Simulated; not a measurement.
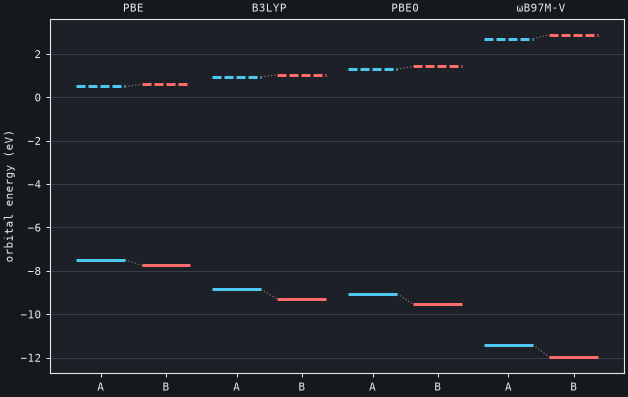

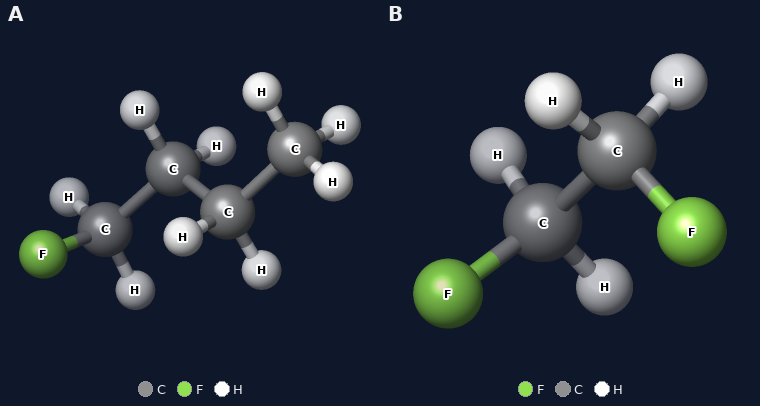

One change: A, C₄H₉F (SMILES CCCCF), becomes B, C₂H₄F₂ (SMILES FCCF). C₂H₅ on C is replaced by F. HOMO (solid) and LUMO (dashed) computed in def2-TZVPP at PBE0-D4/def2-TZVP geometries, both minima by their frequencies, gas phase. Empty levels above zero depend strongly on the basis.

> What does the change do to HOMO and LUMO?

PBE: the HOMO falls by 0.27 eV, the LUMO rises by 0.10 eV, and the separation goes from 7.98 to 8.35 eV. B3LYP: the HOMO falls by 0.46 eV, the LUMO rises by 0.10 eV, and the separation goes from 9.80 to 10.36 eV. PBE0: the HOMO falls by 0.48 eV, the LUMO rises by 0.14 eV, and the separation goes from 10.35 to 10.97 eV. ωB97M-V: the HOMO falls by 0.57 eV, the LUMO rises by 0.18 eV, and the separation goes from 14.11 to 14.86 eV.

> Do the functionals agree on the effect?

They agree on the direction for both levels; the HOMO shift lies between −0.57 and −0.27 eV and the LUMO shift between 0.10 and 0.18 eV, while the separations themselves differ by up to 6.5 eV between functionals.

Known limits of this run: one conformer of each flexible molecule.
